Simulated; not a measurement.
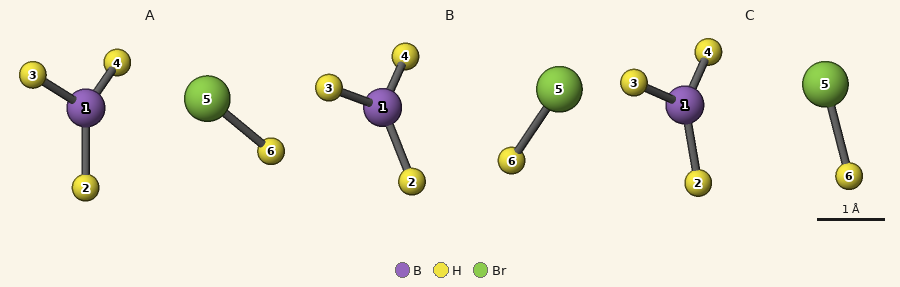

3 geometries from one relaxation of BH4Br, in shuffled order. The picture is a ball-and-stick view, seen at a tilt.

The run was meant to prepare an end point of a later path (reaction) calculation, from a guessed geometry; whether the relaxed structure still is that end point isn't judged here.

These are results of RKS revPBE/def2-TZVP, not measurements. Set-up: no spin polarisation; force threshold 0.03 eV/Å; at most 50 steps.

Put them in the order of the run, from the start to the converged end.

B, C, A. They are steps 0, 7, 33, at +4.97 kcal/mol, +0.63 kcal/mol relative to the last. The energy falls by 4.97 kcal/mol in 30 accepted moves (33 points after the start). Largest force component: 1.2 eV/Å at the start, 0.016 eV/Å at the end. The line search rejected the trial steps at points 8, 27, 29 of the run, counted from 0. The forces were under the threshold at step 12 (counted from 0), but the run went on from there. The atom that moves furthest after the best rigid fit is H6 (0.91 Å). Largest moves by element: H 0.91 Å, Br 0.81 Å, B 0.13 Å. Some distances before and after: B1–Br5 3.238 → 2.407 Å, Br5–H6 1.507 → 1.438 Å, B1–H3 1.199 → 1.207 Å, B1–H2 1.199 → 1.205 Å. Bond angles that change, for instance: H3–B1–H4 121.9° → 118.6°.

The revPBE/def2-TZVP relaxation behind this (6 atoms in its input) took 70 s on 2 threads of Intel Xeon Platinum 8259CL (Skylake/Cascade Lake), with a peak memory of 0.17 GiB. Launch command: `dft run input.yaml --threads 2 --pin off --max-ram 3072MiB --backend cpu --events-out ev --progress --plain --runs-dir out`. The host was shared, so the time is rough. The program was a development build.
